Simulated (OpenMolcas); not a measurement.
# SiH3F (SMILES F[SiH3]) at BHLYP/ANO-S-VDZ

What is the vertical singlet–triplet gap of SiH3F at BHLYP/ANO-S-VDZ? 

Program for the calculation: OpenMolcas 26.06.

10 further runs of the same task are left out: 10 set aside as unsound or not needed.

## (1) The structure to begin with

SiH3F has 5 atoms, charge 0, and is taken as a singlet. SMILES: `F[SiH3]`. The shape is that of a PBE0-D4/def2-TZVP optimisation.

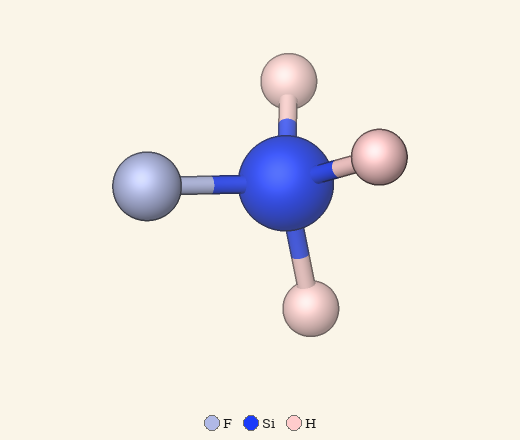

The structure, seen from a chosen angle (fluorine light blue, silicon blue, hydrogen pink).

## (2) Energy and forces at BHLYP/ANO-S-VDZ

File job.inp:

```
* FH3Si Kohn-Sham DFT
&gateway
coord
5
angstrom
F       -1.274600       0.162800       0.858000
Si       0.043300      -0.019300      -0.030700
H       -0.367800      -0.192600      -1.443700
H        0.768600      -1.217900       0.451600
H        0.880500       1.193400       0.123400
basis=ANO-S-VDZ
group=NoSym
&seward
&scf
ksdft=HYB_GGA_XC_BHANDHLYP
thresholds=1e-06 0.001 0.001 0.01
prorbitals=0
&alaska
```

Launch:

```
export MOLCAS_MEM=1860
pymolcas job.inp > job.log
```

The log of the run:

```text
--- Start Module: gateway ---
[...]
--- Stop Module: gateway /rc=_RC_ALL_IS_WELL_ ---
[...]
      Basis functions           28
[...]
--- Start Module: scf ---
[...]
       Convergence after   8 Iterations
[...]
::    Total KS-DFT energy                            -391.0895409963
[...]
      Total spin, S                                     0.0000000000
[...]
      Total electronic charge=   26.000000
      Total            charge=   -0.000000
[...]
      Dipole Moment (debye):
      Origin of the operator (angstrom)=   -0.4343    0.0467    0.2913
                   X=  2.0084E+00               Y= -2.7740E-01               Z= -1.3542E+00           Total=  2.4381E+00
      Quadrupole Moment (debye*angstrom):
[...]
--- Stop Module: scf /rc=_RC_ALL_IS_WELL_ ---
[...]
--- Start Module: alaska ---
[...]
 *              Molecular gradients               *
 **************************************************
  Irreducible representation: a
 ------------------------------------------------------------------------------------------
                              X                       Y                       Z
 ------------------------------------------------------------------------------------------
  F1                6.72908526340557E-02   -9.30294437015800E-03   -4.53807169019251E-02
  SI2              -6.53089521266272E-02    9.02968093064693E-03    4.40859141499823E-02
  H3                1.71255046657581E-03    4.45933042684810E-04    3.86739558460691E-03
  H4               -1.68477312188120E-03    3.52495029565114E-03   -1.77852046809912E-03
  H5               -2.00967785215855E-03   -3.69761989882411E-03   -7.94072364572518E-04
 ------------------------------------------------------------------------------------------
--- Stop Module: alaska /rc=_RC_ALL_IS_WELL_ ---
[...]
```

Wall time 3.6 s (1 thread of Arm Neoverse V1, shared host); peak memory 0.37 GiB.

## (3) The triplet at the same level

File job.input:

```
* FH3Si Kohn-Sham DFT
&GATEWAY
Coord
5
angstrom
F       -1.274600       0.162800       0.858000
Si       0.043300      -0.019300      -0.030700
H       -0.367800      -0.192600      -1.443700
H        0.768600      -1.217900       0.451600
H        0.880500       1.193400       0.123400
Basis=ANO-S-VDZ
Group=NoSym
&SEWARD
&SCF
UHF
Spin=3
KSDFT=HYB_GGA_XC_BHANDHLYP
Thresholds=1e-06 0.001 0.001 0.01
PrOrbitals=0
&ALASKA
```

Launch:

```
export MOLCAS_MEM=1860
pymolcas job.input > job.log
```

The log of the run:

```text
--- Start Module: gateway ---
[...]
--- Stop Module: gateway /rc=_RC_ALL_IS_WELL_ ---
[...]
      Basis functions           28
[...]
--- Start Module: scf ---
[...]
       Convergence after  20 Iterations
[...]
::    Total KS-DFT energy                            -390.7698663425
[...]
      Total spin, S                                     1.0049796581
[...]
      Total electronic charge=   26.000000
      Total            charge=   -0.000000
[...]
      Dipole Moment (debye):
      Origin of the operator (angstrom)=   -0.4343    0.0467    0.2913
                   X=  2.1091E+00               Y= -8.0322E-01               Z= -2.4077E+00           Total=  3.3001E+00
      Quadrupole Moment (debye*angstrom):
[...]
--- Stop Module: scf /rc=_RC_ALL_IS_WELL_ ---
[...]
--- Start Module: alaska ---
[...]
 *              Molecular gradients               *
 **************************************************
  Irreducible representation: a
 ------------------------------------------------------------------------------------------
                              X                       Y                       Z
 ------------------------------------------------------------------------------------------
  F1                1.13624305165921E-01   -1.25504930391303E-02   -7.13883883016617E-02
  SI2              -1.35900966391450E-01   -1.17243983673523E-02    3.10864714960331E-02
  H3                1.21932278823929E-02    1.04473492659063E-02    3.27869429904477E-02
  H4                3.90578210046666E-03    2.26062317559945E-02    2.82798108657334E-03
  H5                6.17765124266612E-03   -8.77868961542072E-03    4.68699272862690E-03
 ------------------------------------------------------------------------------------------
--- Stop Module: alaska /rc=_RC_ALL_IS_WELL_ ---
[...]
```

Wall time 6.3 s (1 thread of Arm Neoverse V1, shared host); peak memory 0.37 GiB.

## (4) Summary of results

At BHLYP/ANO-S-VDZ:

| quantity | value |
| --- | --- |
| singlet: total energy | -391.08954 Eh |
| singlet: dipole moment | 2.44 D |
| singlet: HOMO energy | -11.57 eV |
| singlet: LUMO energy | 0.51 eV |
| singlet: HOMO–LUMO gap | 12.08 eV |
| singlet: largest force on an atom | 4.201 eV/Å |
| triplet: total energy | -390.76987 Eh |
| triplet: dipole moment | 3.30 D |
| triplet: HOMO energy (highest over α and β) | -3.20 eV |
| triplet: ⟨S²⟩ | 2.015 |
| triplet: largest force on an atom | 7.194 eV/Å |
| vertical energy of the triplet above the singlet | 8.699 eV |

**Reading.** At this shape the triplet lies 8.70 eV (201 kcal/mol) above the singlet. The largest force (singlet) is 4.20 eV/Å: the shape isn't a stationary point for this species at this level.
